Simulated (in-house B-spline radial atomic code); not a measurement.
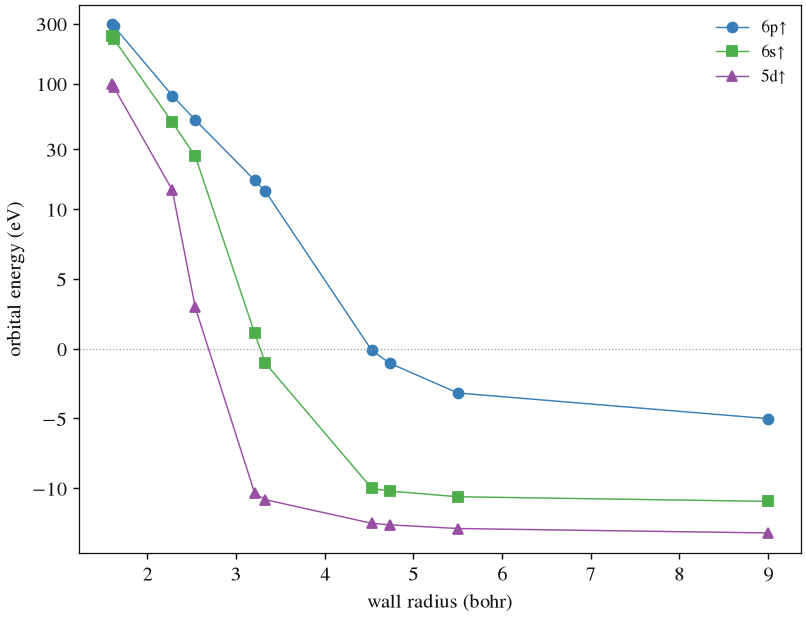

System: the neutral thallium atom, configuration [Xe] 4f14 5d10 6s2 6p1 (high spin). It is put inside a hard spherical wall of varying radius. All numbers are computed, not measured: scalar-relativistic (spin-free one-electron X2C) Hartree-Fock, spin-polarised, average of configuration, Fermi nucleus, hard spherical wall, basis-set limit (an in-house B-spline radial code). The plot shows the outer orbital energies (spin up), on a scale that is linear within ±10 eV and logarithmic beyond.

**Describe the level shifts under confinement.**

The levels rise as the wall closes in: 6p↑ goes from −5.02 eV at 9 bohr to 299.2 eV at 1.6 bohr and passes zero between 4.53 and 3.33 bohr. No two of the levels drawn cross. The fastest to rise is 6p↑ (by 304.2 eV), the slowest 5d↑ (by 121.5 eV): the wall presses hardest on the most extended orbitals.

Run times: 10 timed runs behind this needed 0.19 to 0.28 s of wall time each (median 0.23 s), on one thread (processor not recorded).
